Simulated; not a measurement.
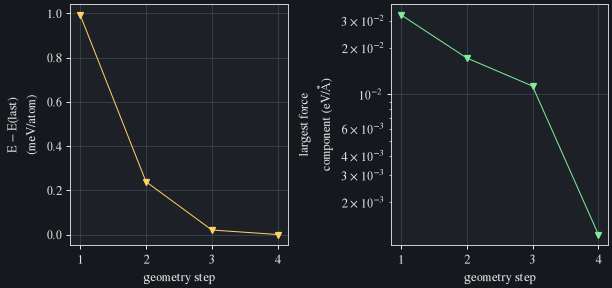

History of a geometry optimisation. The volume is held, while cell shape and atoms may move. A closing SCF on a freshly chosen basis isn't drawn.

System: AcSe$_{2}$ (P-3m1, 3 atoms in the cell).
Method: DFT PBE, scalar-relativistic, plane waves, PAW; cutoff 600 eV, 8×8×6 k-mesh, Gaussian smearing of 0.05 eV.

How did it end, and what did it gain?

Answer. The optimisation met its thresholds at geometry 4, counting the start as the first. The energy fell by about 0.99 meV/atom from the first step to the last. The largest force component goes from about 0.033 eV/Å at the start to 1.2 × 10⁻³ eV/Å at the end. The cell changes shape at fixed volume (not drawn): a, b and c change by +1 %, +1 % and −2 %.

Time and hardware: a run of the PBE fixed-volume relaxation behind this (3 atoms in its input) took 18 s on 2 threads of Arm Neoverse V2, with a peak memory of 0.73 GiB. The host was shared, so the time is rough. The program was a development build.
